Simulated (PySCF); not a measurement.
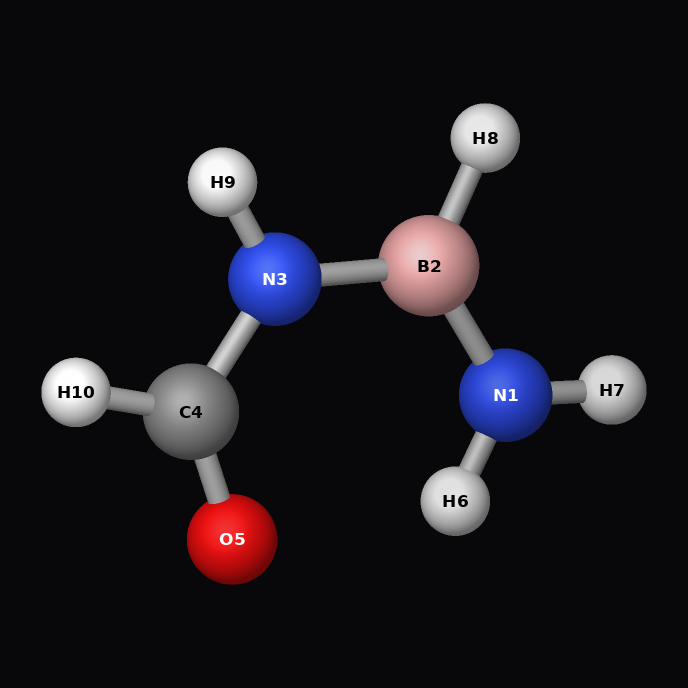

Computed geometry: PBE0-D3(BJ)/def2-SVP optimisation. No frequency run is at hand to confirm it as a minimum. Level of theory: B3LYP/pcJ-1 indirect spin-spin coupling, non-relativistic, gas phase (PySCF 2.14.0). Isotopes: 11B, 13C, 1H, 15N, 17O.

Give the spin–spin coupling constants of these pairs, with the number of bonds between them: N1/B2, B2/N3, N3/O5, N3/H7.

```json
{"pair": "N1, B2", "bonds apart": "1", "J (Hz)": "−34.3"}
{"pair": "B2, N3", "bonds apart": "1", "J (Hz)": "−26.0"}
{"pair": "N3, O5", "bonds apart": "2", "J (Hz)": "−1.8"}
{"pair": "N3, H7", "bonds apart": "3", "J (Hz)": "−3.4"}
```

The B3LYP/pcJ-1 indirect spin-spin coupling run behind this (10 atoms in its input) took 12 s on one thread (processor not recorded).
